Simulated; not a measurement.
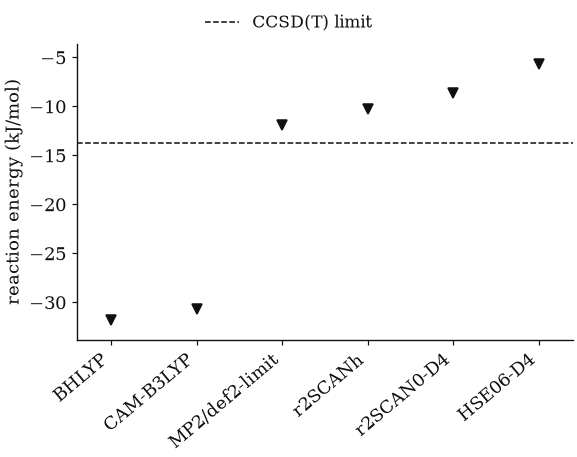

Electronic reaction energy of CH₆AlBO₂Si ([OH][Al]([OH])[CH]1B[SiH2]1) + NH₃ (N) → AlNH₄O₂ ([NH2][Al]([OH])[OH]) + CH₅BSi (B1C[SiH2]1) (SMILES in brackets) at several levels (functionals in def2-TZVPP unless a basis is named), isolated molecules at PBE0-D4 triple-zeta geometries, minima by their frequencies, no zero-point or thermal terms. The line is frozen-core CCSD(T) at the basis limit (MP2 extrapolated from triple and quadruple zeta, plus CCSD(T) less MP2 in a smaller set). No dispersion term is added to BHLYP, CAM-B3LYP and r2SCANh.

**What do zero-point energy and temperature add?**

Zero-point change 0.3 kJ/mol; at 298.15 K and 1 bar the CCSD(T) limit plus thermal terms gives an enthalpy of reaction of −16.2 and a free energy of −22.5 kJ/mol (harmonic PBE0-D4 modes, ideal gas).

**Give the values.**

| level | kJ/mol | less CCSD(T) limit |
| --- | --- | --- |
| BHLYP | −31.8 | −18.0 |
| CAM-B3LYP | −30.7 | −17.0 |
| MP2/def2-limit | −11.9 | 1.9 |
| r2SCANh | −10.3 | 3.4 |
| r2SCAN0-D4 | −8.6 | 5.1 |
| HSE06-D4 | −5.7 | 8.1 |
| CCSD(T) limit | −13.8 | 0.0 |

Known limits of this run: one conformer of each flexible molecule.
